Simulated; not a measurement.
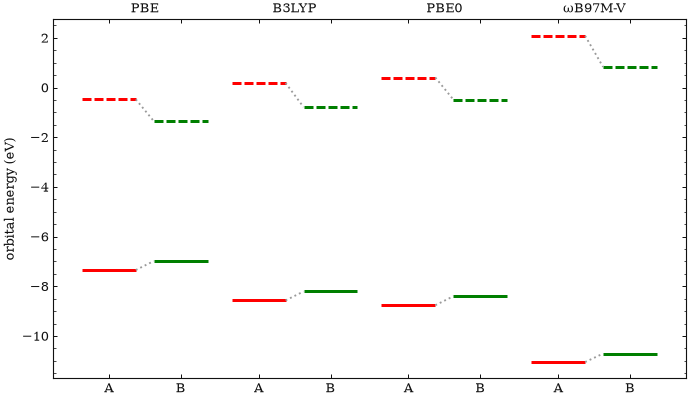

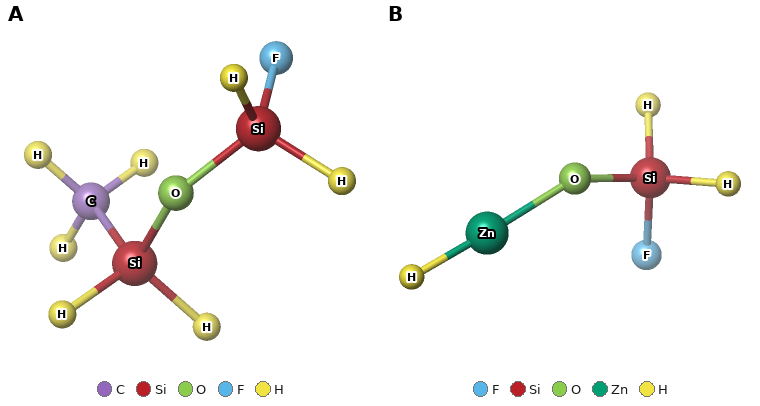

One change: A, CH₇FOSi₂ (SMILES C[SiH2]O[SiH2]F), becomes B, ZnSiH₃OF (SMILES F[SiH2][O][ZnH]). CH₅Si (bound through Si) on O is replaced by ZnH. HOMO (solid) and LUMO (dashed) computed in def2-TZVPP at PBE0-D4/def2-TZVP geometries, both minima by their frequencies, gas phase. Empty levels above zero depend strongly on the basis.

### What does the change do to HOMO and LUMO?

PBE: the HOMO rises by 0.36 eV, the LUMO falls by 0.88 eV, and the separation goes from 6.87 to 5.63 eV. B3LYP: the HOMO rises by 0.36 eV, the LUMO falls by 0.97 eV, and the separation goes from 8.75 to 7.42 eV. PBE0: the HOMO rises by 0.36 eV, the LUMO falls by 0.89 eV, and the separation goes from 9.17 to 7.92 eV. ωB97M-V: the HOMO rises by 0.34 eV, the LUMO falls by 1.25 eV, and the separation goes from 13.13 to 11.54 eV.

### Do the functionals agree on the effect?

They agree on the direction for both levels; the HOMO shift lies between 0.34 and 0.36 eV and the LUMO shift between −1.25 and −0.88 eV, while the separations themselves differ by up to 6.3 eV between functionals.

Known limits of this run: one conformer of each flexible molecule.
